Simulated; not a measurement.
# Layer-resolved density of states of Cs/Re(0001)

The density of states of Cs/Re(0001), projected onto the atoms of each layer (r²SCAN, 6 × 6 k-points in the plane). Symbols along the top name the layers, the dashed line is the Fermi level. The brightest or darkest 1 % of values share one colour.

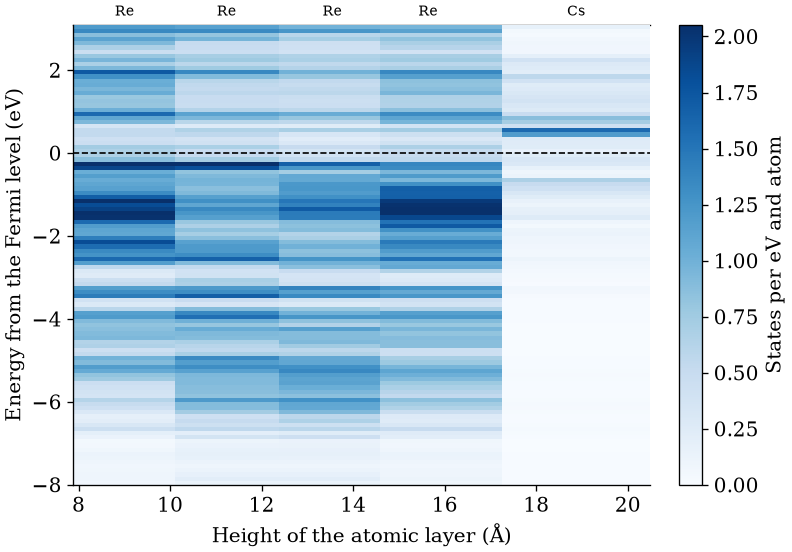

Within 1 eV of the Fermi level the Re layer at 9.0 Å has the most states, 1.00 per eV and atom, and the Cs layer at 18.9 Å (one atom a cell, where full layers have four) the fewest, 0.47. There is one Cs atom to 26.4 Å² of surface. Cs sits on the upper face alone, in fcc hollows; whether it would rather sit elsewhere isn't told here. The lower face is bare. Only some of the empty bands were computed, so the map stops below the last of them and may lack states near its top. Spin–orbit coupling is left out.

Cost of the run (relaxation of atoms and DOS, r2SCAN, CsRe16, 17 atoms, k-mesh 6×6×1, cutoff 500 eV): 8.1 min of wall time on 4 threads of Arm Neoverse V1, shared host.
